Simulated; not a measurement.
# One shape, several levels: singlet CH3O+

Wanted: a comparison of 6 runs (B3LYP/STO-3G, r2SCAN0/STO-3G, wB97X/STO-3G, MP2/STO-3G, BCCD(T)/STO-3G, CCSD/STO-3G) of singlet CH3O+. 

Program for the calculation: unnamed code.

64 further runs of the same task are left out: 10 that didn't finish, 54 set aside as unsound or not needed.

### 1 The structure to begin with

CH3O+: 5 atoms, total charge +1, spin state singlet. SMILES of the parent species: `[CH2]O`. The coordinates come from a PBE0-D4/def2-TZVP relaxation. This is one conformer, not always the lowest. That shape belongs to the parent species and isn't relaxed for this state.

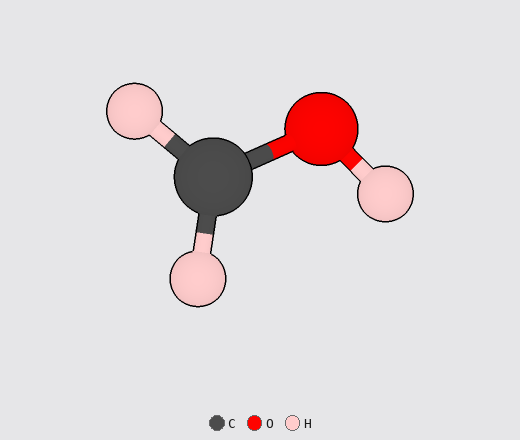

Viewed from a chosen angle; carbon dark grey, oxygen red, hydrogen pink.

### 2 A single-point energy at B3LYP/STO-3G (run 1)

The input, run.yaml:

```yaml
crystal:
  periodic: [false, false, false]
  atoms:
    - {symbol: C, position_ang: [-0.327200, -0.313600, 0.020200]}
    - {symbol: O, position_ang: [0.269400, 0.900700, 0.120200]}
    - {symbol: H, position_ang: [-1.375200, -0.266500, -0.236200]}
    - {symbol: H, position_ang: [0.274300, -1.179600, -0.230000]}
    - {symbol: H, position_ang: [1.208500, 0.785300, 0.284400]}
basis:
  gaussian: {orbitals: STO-3G}
total_charge: 1
hamiltonian: {xc: {name: B3LYP}}
accuracy: high
```

Command:

```bash
$ dft run run.yaml --threads 1 --pin off --max-ram 2610MiB --events-out events.jsonl --progress --plain --runs-dir runs
```

Output:

```text
Warning: RAYON_NUM_THREADS=1 ignored (pool sized by the plan → 1); use --threads N
Functional definition: B3LYP
  name "B3LYP"
  parameter a0 = 0.2
  parameter ax = 0.72
  parameter ac = 0.81
  exchange = (1 - a0 - ax)*slater_x + ax*b88_x + a0*exact_x
  correlation = (1 - ac)*vwn_rpa_c + ac*lyp_c
208 factors; integrals over basis functions are off by at most 3.9e-8 eV
mean field evaluation 1: about -3079.3275 eV, gradient 3.2e1 eV
mean field evaluation 2: about -3061.8638 eV, gradient 8.6e1 eV
mean field evaluation 4: about -3082.5355 eV, gradient 6.2e-1 eV
mean field evaluation 8: about -3082.4989 eV, gradient 1.0e-2 eV
mean field evaluation 16: about -3082.4989 eV, gradient 1.4e-8 eV
mean field -3082.49894490 eV, -113.2797468322 hartree, gradient 1.7e-8 eV, S^2 0.000000; 0 other end points of the search recorded, 0 dependent functions left out
reference -3082.49896929 eV, -113.2797477285 hartree; 8, 8 occupied and 5, 5 virtual orbitals, 208 factors
Total energy: -3082.49896929 eV, -113.2797477285 hartree
```

Run time: 0.58 s. Hardware: 1 thread of Arm Neoverse V2, shared host.

### 3 A single-point energy at r2SCAN0/STO-3G (run 2)

The input, in.yaml:

```yaml
crystal:
  periodic: [false, false, false]
  atoms:
    - {symbol: C, position_ang: [-0.327200, -0.313600, 0.020200]}
    - {symbol: O, position_ang: [0.269400, 0.900700, 0.120200]}
    - {symbol: H, position_ang: [-1.375200, -0.266500, -0.236200]}
    - {symbol: H, position_ang: [0.274300, -1.179600, -0.230000]}
    - {symbol: H, position_ang: [1.208500, 0.785300, 0.284400]}
basis:
  gaussian: {orbitals: STO-3G}
total_charge: 1
hamiltonian: {xc: {name: r2SCAN0}}
accuracy: high
```

Command:

```bash
$ dft run in.yaml --threads 1 --pin off --max-ram 2610MiB --events-out events.jsonl --progress --plain --runs-dir runs
```

Output:

```text
Warning: RAYON_NUM_THREADS=1 ignored (pool sized by the plan → 1); use --threads N
Functional definition: r2SCAN0
  name "r2SCAN0"
  parameter a = 0.25
  parameter k0 = 0.174
  parameter k1 = 0.065
  parameter a1 = 4.9479
  exchange = (1 - a)*r2scan_x(k0 = k0, k1 = k1, a1 = a1) + a*exact_x
  correlation = r2scan_c
208 factors; integrals over basis functions are off by at most 3.9e-8 eV
mean field evaluation 1: about -3078.0008 eV, gradient 3.0e1 eV
mean field evaluation 2: about -3066.0374 eV, gradient 7.4e1 eV
mean field evaluation 4: about -3080.9923 eV, gradient 5.0e-1 eV
mean field evaluation 8: about -3080.9618 eV, gradient 5.3e-3 eV
mean field evaluation 16: about -3080.9618 eV, gradient 1.3e-7 eV
mean field -3080.96180760 eV, -113.2232580782 hartree, gradient 5.9e-9 eV, S^2 0.000000; 0 other end points of the search recorded, 0 dependent functions left out
reference -3080.96180787 eV, -113.2232580882 hartree; 8, 8 occupied and 5, 5 virtual orbitals, 208 factors
Total energy: -3080.96180787 eV, -113.2232580882 hartree
```

It took 1.4 s on 1 thread of Arm Neoverse V2, shared host; peak memory 0.11 GiB.

### 4 The energy at wB97X/STO-3G (run 3)

The input, molecule.yaml:

```yaml
crystal:
  periodic: [false, false, false]
  atoms:
    - {symbol: C, position_ang: [-0.327200, -0.313600, 0.020200]}
    - {symbol: O, position_ang: [0.269400, 0.900700, 0.120200]}
    - {symbol: H, position_ang: [-1.375200, -0.266500, -0.236200]}
    - {symbol: H, position_ang: [0.274300, -1.179600, -0.230000]}
    - {symbol: H, position_ang: [1.208500, 0.785300, 0.284400]}
basis:
  gaussian:
    orbitals: STO-3G
hamiltonian:
  xc: {name: wB97X}
accuracy: high
total_charge: 1
```

Command:

```bash
$ dft run molecule.yaml --threads 1 --pin off --max-ram 2610MiB --events-out events.jsonl --progress --plain --runs-dir runs
```

Output, cut to the lines that bear on the results:

```text
Warning: RAYON_NUM_THREADS=1 ignored (pool sized by the plan → 1); use --threads N
Functional definition: wB97X
  name "wB97X"
[...]
      + exact_x_lr(omega)
[...]
      + integral(e_c_pw_opposite_spin*poly(b97_u_opposite, 1, cos1, cos2, cos3, cos4))
208 factors; integrals over basis functions are off by at most 3.9e-8 eV
116 factors; integrals over basis functions are off by at most 5.4e-10 eV
[...]
mean field -3082.18182994 eV, -113.2680930722 hartree, gradient 6.3e-8 eV, S^2 0.000000; 0 other end points of the search recorded, 0 dependent functions left out
reference -3082.18182855 eV, -113.2680930214 hartree; 8, 8 occupied and 5, 5 virtual orbitals, 208 factors
Total energy: -3082.18182855 eV, -113.2680930214 hartree
```

It took 2.6 s on 1 thread of Arm Neoverse V2, shared host; peak memory 0.19 GiB.

Runs 4 to 5 aren't shown in full; the table further down has their settings and results.

### 5 The energy at CCSD/STO-3G (run 6)

The input, job.yaml:

```yaml
crystal:
  periodic: [false, false, false]
  atoms:
    - {symbol: C, position_ang: [-0.327200, -0.313600, 0.020200]}
    - {symbol: O, position_ang: [0.269400, 0.900700, 0.120200]}
    - {symbol: H, position_ang: [-1.375200, -0.266500, -0.236200]}
    - {symbol: H, position_ang: [0.274300, -1.179600, -0.230000]}
    - {symbol: H, position_ang: [1.208500, 0.785300, 0.284400]}
basis:
  gaussian:
    orbitals: STO-3G
total_charge: 1
scf:
  omitted_lower_state_checks: [cluster_reference, increment]
accuracy: high
correlation:
  method: ccsd
  frozen_orbitals: {C: 1, H: 0, O: 1}
```

Command:

```bash
$ dft run job.yaml --threads 1 --pin off --max-ram 2610MiB --events-out events.jsonl --progress --plain --runs-dir runs
```

Output, cut to the lines that bear on the results:

```text
Warning: RAYON_NUM_THREADS=1 ignored (pool sized by the plan → 1); use --threads N
Functional definition: HF
  name "HF"
[...]
208 factors; integrals over basis functions are off by at most 3.9e-8 eV
[...]
mean field -3066.31379917 eV, -112.6849536974 hartree, gradient 2.1e-8 eV, S^2 0.000000; 0 other end points of the search recorded, 0 dependent functions left out; unrestricted orbitals would lower it
2 core orbitals not correlated: weight in the atoms' cores, before any rotation towards them, 1.000 or more for the frozen orbitals, at most 0.000 for the correlated occupied ones
reference -3066.31379917 eV, -112.6849536974 hartree; 6, 6 occupied and 5, 5 virtual orbitals, 208 factors
second order -3.25657077 eV of doubles, -0.00000000 eV of singles
cycle   1  -3.53057846 eV  change   -2.7e-1 eV  update   1.2e-1
[...]
cycle  23  -4.03023574 eV  change  -5.2e-11 eV  update  1.8e-10
Total energy: -3070.34403491 eV, -112.8330621292 hartree
Checks for a lower state left out: cluster_reference, increment
```

Wall time 0.08 s (1 thread of Arm Neoverse V2, shared host).

### 6 The series

```tsv
run	level	frozen core orbitals	energy (Eh)	wall time
1	B3LYP/STO-3G	–	-113.279748	0.58 s
2	r2SCAN0/STO-3G	–	-113.223258	1.4 s
3	wB97X/STO-3G	–	-113.268093	2.6 s
4	MP2/STO-3G	2	-112.804630	0.06 s
5	BCCD(T)/STO-3G	2	-112.838238	0.1 s
6	CCSD/STO-3G	2	-112.833062	0.08 s
```

### 7 What came out

```
                                          quantity          value
                               run 6: total energy  -112.83306 Eh
run 6: correlation energy (2 core orbitals frozen)     -148.1 mEh
                              run 6: T1 diagnostic          0.039
```

In words: Totals of different functionals can't be ranked against each other. In run 6 the T1 diagnostic is large, so a single reference may not serve. In runs 4, 5, 6 the log says that unrestricted orbitals would lower the reference, so the values rest on an unstable closed-shell determinant (other closed-shell runs at this shape may share the fault). In runs 1, 2, 3, 4, 5, 6 the basis is minimal, so the values are rough. All runs together took 4.8 s, the longest 2.6 s.
